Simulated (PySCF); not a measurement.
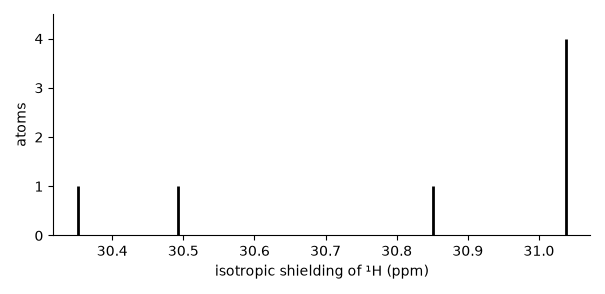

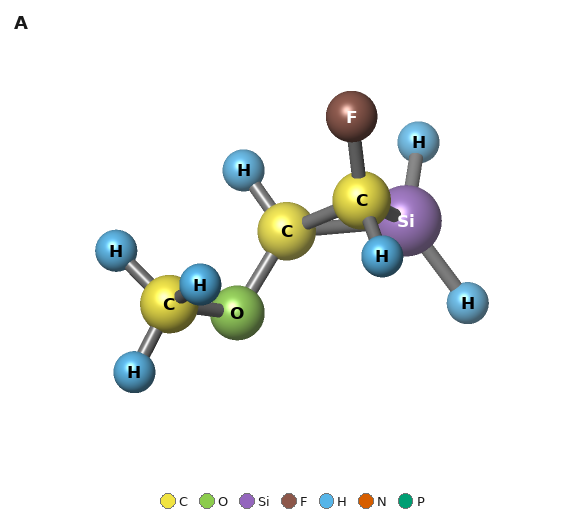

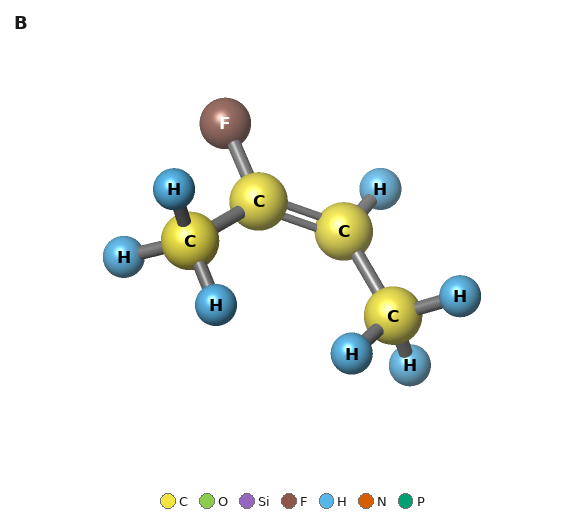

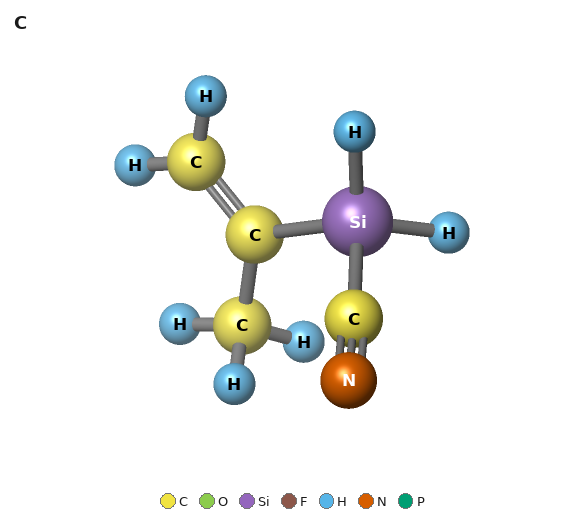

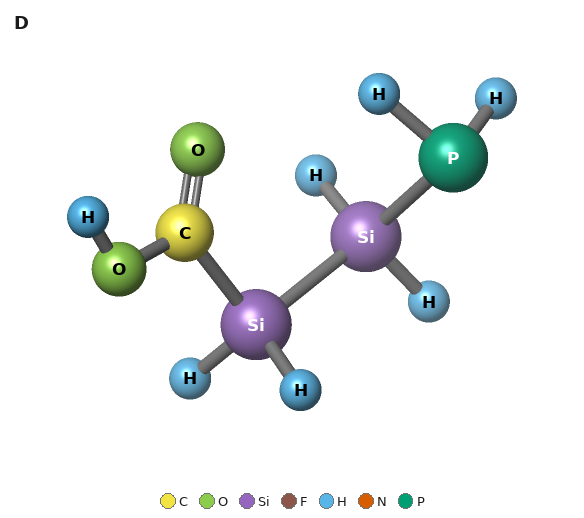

The sticks are computed shieldings of one of the molecules, for one fixed geometry (PBE0-D3(BJ)/def2-SVP) with near-equal lines merged to their mean. Low shielding means a high chemical shift. Method: GIAO PBE0/STO-3G NMR shielding, non-relativistic, gas phase (PySCF 2.14.0).

Question: Which molecule gives this pattern?

Answer: A, `CO[C@@H]1[SiH2][C@H]1F`. Its 7 H atoms give lines at 30.35, 30.49, 30.85, 31.04 (4 atoms) ppm.

Time and hardware: 4 timed runs behind this (PBE0/STO-3G NMR shielding; inputs of 12 to 13 atoms) needed 2.1 to 4.3 s of wall time each, on one thread of Arm Neoverse V2. The hosts were shared, so the times are rough.
